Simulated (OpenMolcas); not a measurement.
HfH$_{2}$Cl$_{2}$O$_{2}$: single-point calculation (part 2 of 3)

The same run, continued: HfH$_{2}$Cl$_{2}$O$_{2}$, SMILES Cl[Hf](Cl)(O)O; CASSCF/ANO-R1, sfX2C (OpenMolcas 26.06). The geometry comes from this level: PBE0-D4/def2-TZVP.

Geometry of the input (Å):
```
Cl -1.4564  -2.1750  0.0028
Hf 0.0987  -0.4037  -0.0237
Cl 2.2927  -1.2469  -0.2012
O  -0.2572  0.7048  -1.5209
O  -0.0554  0.5741  1.5940
H  -0.4572  1.3690  -2.1724
H  -0.1652  1.1777  2.3215
```

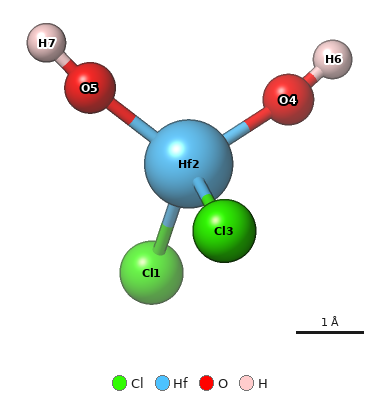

Figure 1. The structure as given in the input (ball-and-stick view, seen at a tilt; atoms are numbered from 1 in the order of the input). Sticks mark near contacts.

Output, continued:
```
      Note: transformation to natural orbitals
      has been made, which may change the order of the CSFs.

      printout of CI-coefficients larger than  0.05 for root  1
      energy=  -16146.229481
      conf/sym  11     Coeff  Weight
             1  20   0.99399 0.98802
             3  02  -0.10946 0.01198

      Natural orbitals and occupation numbers for root  1
      sym 1:   1.976037   0.023963

      ************************************************************************************************************************
      *                                                    Final results                                                     *
      ************************************************************************************************************************

++    Final optimization conditions:
      ------------------------------

      Average CI energy                          -16146.22948105
      RASSCF energy for state  1                 -16146.22948105
      Super-CI energy                                -0.00000000
      RASSCF energy change                           -0.00000000
      Max change in MO coefficients               5.962E-05
      Max non-diagonal density matrix element    -5.803E-05
      Maximum BLB matrix element                 -7.590E-06
      (orbital pair  55,  66 in symmetry   1)
      Norm of electronic gradient            1.244E-05
--

      Final state energy(ies):
      ------------------------

::    RASSCF root number  1 Total energy: -16146.22948105
      Von Neumann Entropy (Root   1) =  0.09366

      Mulliken population analysis for root number:  1
      -----------------------------------------------

++    Molecular charges:
      ------------------

      Mulliken charges per centre
      ---------------------------

                CL1     HF2     CL3     O4      O5      H6      H7
      Total   17.4216 70.6589 17.4216  8.5846  8.5962  0.6704  0.6467

      N-E     -0.4216  1.3411 -0.4216 -0.5846 -0.5962  0.3296  0.3533

      Total electronic charge=  124.000000

      Total            charge=   -0.000000
--

      Expectation values of various properties for root number:  1
      -----------------------------------------------------------

++    Molecular properties:
      ---------------------

      Charge (e):
                      =   -0.0000
      Dipole Moment (debye):
      Origin of the operator (angstrom)=    0.1457   -0.5963   -0.0348
                   X= -1.3172E+00               Y=  5.4247E+00               Z=  4.7130E-01           Total=  5.6022E+00
      Quadrupole Moment (debye*angstrom):
      Origin of the operator (angstrom)=    0.1457   -0.5963   -0.0348
                  XX= -7.7282E+01              XY= -3.2437E+00              XZ=  9.3369E-01              YY= -6.4953E+01
                  YZ=  3.6482E-01              ZZ= -5.9332E+01
      In traceless form (debye*angstrom)
                  XX= -1.5140E+01              XY= -4.8655E+00              XZ=  1.4005E+00              YY=  3.3538E+00
                  YZ=  5.4723E-01              ZZ=  1.1786E+01
--

      LoProp population analysis for root number:  1
      -----------------------------------------------

++    LoProp analysis:
      ----------------

++    Static properties:
      ------------------

      LoProp Charges per center

                   CL1      HF2      CL3      O4       O5       H6       H7
      Nuclear     17.0000  72.0000  17.0000   8.0000   8.0000   1.0000   1.0000
      Electronic -17.3235 -71.0101 -17.3235  -8.4390  -8.4486  -0.7379  -0.7174

      Total       -0.3235   0.9899  -0.3235  -0.4390  -0.4486   0.2621   0.2826
--

      Natural Bond Order analysis for root number:  1

++    Natural Bond Order analysis
      ---------------------------
      Based on LoProp computed density
      -------------------------------------------------------------------------------------
      Atom A       Atom B       Bond Order
      -------------------------------------------------------------------------------------
      NBO located      0.968 non-bonded electrons on atom CL1
      NBO located      1.005 non-bonded electrons on atom CL1
      NBO located      0.999 non-bonded electrons on atom CL1
      NBO located      1.000 non-bonded electrons on atom CL1
      NBO located      1.000 non-bonded electrons on atom CL1
      NBO located      1.000 non-bonded electrons on atom CL1
      NBO located      1.000 non-bonded electrons on atom CL1
      NBO located      0.973 non-bonded electrons on atom HF2
      NBO located      0.976 non-bonded electrons on atom HF2
      NBO located      0.979 non-bonded electrons on atom HF2
      NBO located      0.989 non-bonded electrons on atom HF2
      NBO located      1.001 non-bonded electrons on atom HF2
      NBO located      0.999 non-bonded electrons on atom HF2
      NBO located      1.000 non-bonded electrons on atom HF2
      NBO located      1.000 non-bonded electrons on atom HF2
      NBO located      1.000 non-bonded electrons on atom HF2
      NBO located      1.000 non-bonded electrons on atom HF2
      NBO located      1.000 non-bonded electrons on atom HF2
      NBO located      1.000 non-bonded electrons on atom HF2
      NBO located      1.000 non-bonded electrons on atom HF2
      NBO located      1.000 non-bonded electrons on atom HF2
      NBO located      1.000 non-bonded electrons on atom HF2
      NBO located      1.000 non-bonded electrons on atom HF2
      NBO located      1.000 non-bonded electrons on atom HF2
      NBO located      1.000 non-bonded electrons on atom HF2
      NBO located      1.000 non-bonded electrons on atom HF2
      NBO located      1.000 non-bonded electrons on atom HF2
      NBO located      1.000 non-bonded electrons on atom HF2
      NBO located      1.000 non-bonded electrons on atom HF2
      NBO located      1.000 non-bonded electrons on atom HF2
      NBO located      1.000 non-bonded electrons on atom HF2
      NBO located      1.000 non-bonded electrons on atom HF2
      NBO located      1.000 non-bonded electrons on atom HF2
      NBO located      1.000 non-bonded electrons on atom HF2
      NBO located      1.000 non-bonded electrons on atom HF2
      NBO located      1.000 non-bonded electrons on atom HF2
      NBO located      1.000 non-bonded electrons on atom HF2
      NBO located      1.000 non-bonded electrons on atom HF2
      NBO located      1.000 non-bonded electrons on atom HF2
      NBO located      1.000 non-bonded electrons on atom HF2
      NBO located      1.000 non-bonded electrons on atom HF2
      NBO located      0.970 non-bonded electrons on atom CL3
      NBO located      0.988 non-bonded electrons on atom CL3
      NBO located      0.999 non-bonded electrons on atom CL3
      NBO located      1.000 non-bonded electrons on atom CL3
      NBO located      1.000 non-bonded electrons on atom CL3
      NBO located      1.000 non-bonded electrons on atom CL3
      NBO located      1.000 non-bonded electrons on atom CL3
      NBO located      0.999 non-bonded electrons on atom O4
      NBO located      0.961 non-bonded electrons on atom O4
      NBO located      0.945 non-bonded electrons on atom O4
      NBO located      0.999 non-bonded electrons on atom O5
      NBO located      0.964 non-bonded electrons on atom O5
      NBO located      0.930 non-bonded electrons on atom O5
      The remaining    9.561 electrons are to be considered as diffuse
--

--

      Average orbitals are written to the RASORB file
      Natural orbitals for root   1 are written to the RASORB.1 file
      Spin density orbitals for root   1 are written to the SPDORB.1 file

--- Stop Module: rasscf /rc=_RC_ALL_IS_WELL_ ---
--- Module rasscf spent 2 seconds ---

>>> COPY step2.RunFile RUNFIL1

>>> COPY step2.RasOrb INPORB

--- Start Module: gateway ---

                                              &GATEWAY

                       available to each process: 1.9 GB of memory, 1 thread

++    Symmetry information:
      ---------------------

                    Character Table for C1

                             E
                    a        1  x, y, xy, Rz, z, xz, Ry, yz, Rx, I
--

++    Basis set information:
      ----------------------

      Basis set label: CL.ANO-R...4S3P1D.

      Electronic valence basis set:
      ------------------
      Associated Effective Charge  17.000000 au
      Associated Actual Charge     17.000000 au
      Nuclear Model: Finite nucleus - Gaussian distribution
        Gaussian exponent, Xi/bohr**(-2):  3.84638E+08

      Shell  nPrim  nBasis  Cartesian Spherical Contaminant
         s      17       4        X
         p      11       3        X
         d       7       1                 X

      Basis set label: HF.ANO-R...7S5P4D2F.

      Electronic valence basis set:
      ------------------
      Associated Effective Charge  72.000000 au
      Associated Actual Charge     72.000000 au
      Nuclear Model: Finite nucleus - Gaussian distribution
        Gaussian exponent, Xi/bohr**(-2):  1.50087E+08

      Shell  nPrim  nBasis  Cartesian Spherical Contaminant
         s      25       7        X
         p      20       5        X
         d      15       4                 X
         f      10       2                 X

      Basis set label: CL.ANO-R...4S3P1D.

      Electronic valence basis set:
      ------------------
      Associated Effective Charge  17.000000 au
      Associated Actual Charge     17.000000 au
      Nuclear Model: Finite nucleus - Gaussian distribution
        Gaussian exponent, Xi/bohr**(-2):  3.84638E+08

      Shell  nPrim  nBasis  Cartesian Spherical Contaminant
         s      17       4        X
         p      11       3        X
         d       7       1                 X

      Basis set label: O.ANO-R...3S2P1D.

      Electronic valence basis set:
      ------------------
      Associated Effective Charge   8.000000 au
      Associated Actual Charge      8.000000 au
      Nuclear Model: Finite nucleus - Gaussian distribution
        Gaussian exponent, Xi/bohr**(-2):  5.86314E+08

      Shell  nPrim  nBasis  Cartesian Spherical Contaminant
         s      13       3        X
         p       8       2        X
         d       4       1                 X

      Basis set label: H.ANO-R...2S1P.

      Electronic valence basis set:
      ------------------
      Associated Effective Charge   1.000000 au
      Associated Actual Charge      1.000000 au
      Nuclear Model: Finite nucleus - Gaussian distribution
        Gaussian exponent, Xi/bohr**(-2):  2.12482E+09

      Shell  nPrim  nBasis  Cartesian Spherical Contaminant
         s       7       2        X
         p       4       1        X
--

++    Molecular structure info:
      -------------------------

                    ************************************************
                    **** Cartesian Coordinates / bohr, angstrom ****
                    ************************************************

     Center  Label                x              y              z                     x              y              z
        1      CL1             -2.752140      -4.110098       0.005310             -1.456370      -2.174970       0.002810
        2      HF2              0.186497      -0.762977      -0.044787              0.098690      -0.403750      -0.023700
        3      CL3              4.332575      -2.356243      -0.380288              2.292700      -1.246870      -0.201240
        4      O4              -0.486094       1.331860      -2.874066             -0.257230       0.704790      -1.520890
        5      O5              -0.104710       1.084930       3.012148             -0.055410       0.574120       1.593960
        6      H6              -0.864002       2.586997      -4.105260             -0.457210       1.368980      -2.172410
        7      H7              -0.312164       2.225530       4.386905             -0.165190       1.177700       2.321450

                    ***************************************
                    *    InterNuclear Distances / bohr    *
                    ***************************************

               1 CL1           2 HF2           3 CL3           4 O4            5 O5            6 H6
    1 CL1      0.000000
    2 HF2      4.454359        0.000000
    3 CL3      7.308754        4.454326        0.000000
    4 O4       6.560539        3.584068        6.560534        0.000000
    5 O5       6.560356        3.583910        6.560472        5.903722        0.000000
    6 H6       8.081642        5.367804        8.081797        1.798339        7.313701        0.000000
    7 H7       8.080349        5.368401        8.080370        7.317827        1.798323        8.517749

               7 H7
    7 H7       0.000000

                    *******************************************
                    *    InterNuclear Distances / angstrom    *
                    *******************************************

               1 CL1           2 HF2           3 CL3           4 O4            5 O5            6 H6
    1 CL1      0.000000
    2 HF2      2.357145        0.000000
    3 CL3      3.867626        2.357128        0.000000
    4 O4       3.471688        1.896607        3.471685        0.000000
    5 O5       3.471591        1.896523        3.471652        3.124115        0.000000
    6 H6       4.276621        2.840520        4.276703        0.951640        3.870244        0.000000
    7 H7       4.275937        2.840835        4.275948        3.872427        0.951631        4.507399

               7 H7
    7 H7       0.000000
--

            Nuclear Potential Energy           1050.75017478 au

--- Stop Module: gateway /rc=_RC_ALL_IS_WELL_ ---
--- Module gateway spent 17 seconds ---

--- Start Module: seward ---

                                              &SEWARD

                       available to each process: 1.9 GB of memory, 1 thread

               SEWARD will generate:
                  Multipole Moment integrals up to order  2
                  Kinetic Energy integrals
                  Nuclear Attraction integrals (finite nuclei - Gaussian type)
                  One-Electron Hamiltonian integrals
                  Velocity integrals
                  Relativistic X2C integrals
                  Orbital angular momentum around (  0.2754  -1.1269  -0.0658 )
                  Velocity quadrupole around (  0.2754  -1.1269  -0.0658 )
                  Atomic mean-field integrals
                  RI decomposed two-electron repulsion integrals stored Cholesky style
                   - acCD auxiliary basis
                   - CD Threshold:   1.00E-04

                   Integrals are discarded if absolute value <: 1.00E-14
                   Integral cutoff threshold is set to       <: 1.00E-16

            Nuclear Potential Energy           1050.75017478 au
```

Time and hardware: the OpenMolcas run behind this (7 atoms in its input) took 62 s of wall time on one thread of Intel Xeon 6975P-C (Granite Rapids). Command: `pymolcas step2.input > step2.log`. The host was shared with other jobs, which can slow a run.
